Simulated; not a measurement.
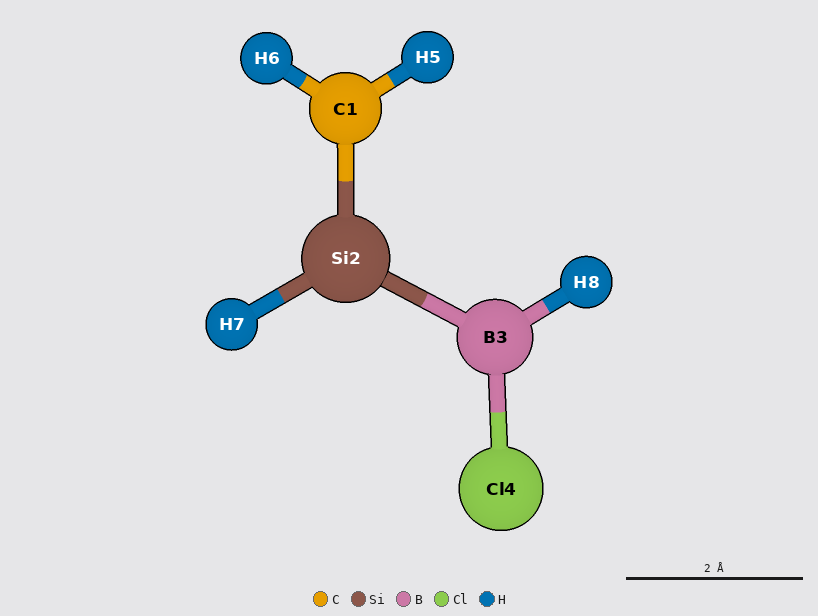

The atoms are numbered. Computed geometry: PBE-D4/def2-SVP optimisation. No frequency run is at hand to confirm it as a minimum.

Question: What is the geometry at C1?

Answer: C1 has 3 neighbours (Si2 at 1.74, H5 at 1.10, H6 at 1.10 Å); the arrangement is trigonal planar.

Question: What is the geometry at Si2?

Answer: Si2 has 3 neighbours (C1 at 1.74, B3 at 1.98, H7 at 1.50 Å); the arrangement is trigonal planar.

Question: Describe the coordination of atom 3.

Answer: B3 has 3 neighbours (Si2 at 1.98, Cl4 at 1.76, H8 at 1.22 Å); the arrangement is trigonal planar.

Question: What is the dihedral angle C1–Si2–B3–Cl4?

Answer: 179° in size, that is anti.

A run of the calculation behind this (8 atoms in its input) took 32 s of wall time on 2 threads of Arm Neoverse V2. The host was shared with other jobs. The program was a development build.
